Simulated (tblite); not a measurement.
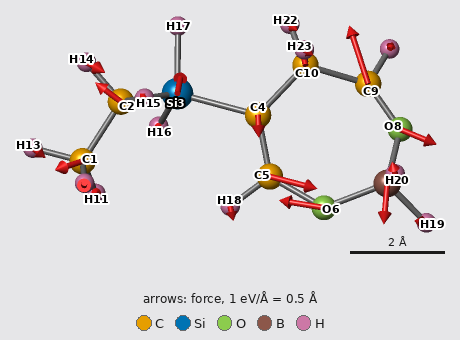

Starting geometry of C6H13BO2Si with the computed forces as red arrows. A ball-and-stick model, seen at a tilt.

These are results of GFN2-xTB geometry optimisation, gas phase in tblite 0.8.0, not measurements. 

> Is this structure relaxed? If not, where do the atoms go?

It isn't relaxed: the largest force vector, on a C atom, is 2.70 eV/Å. The final displacements have little in common with the starting forces (cosine between the two patterns 0.00). The largest move after the best rigid fit is that of an H atom, 2.50 Å. By element the largest moves are H 2.50 Å, C 1.24 Å, O 1.03 Å, Si 0.57 Å, B 0.43 Å. Near-neighbour distances that change, for instance: C–O 1.372 → 1.307 Å, C–Si 1.847 → 1.911 Å, B–O 1.431 → 1.486 Å, C–O 1.200 → 1.240 Å. Among the angles between lasting bonds that change: C–C–C 112.5° → 122.9°, O–B–H 112.3° → 103.5°, C–C–H 114.3° → 105.6°. Among other motions, torsion angles change about C–C by about 55°, C–C by about 50°, B–O by about 45°. The energy falls by 0.934 eV in 279 geometry steps.

The GFN2-xTB geometry optimisation behind this (23 atoms in its input) needed 2.9 s on one thread of Arm Neoverse V1, with a peak memory of 0.18 GiB. The host was shared, so the time is rough.
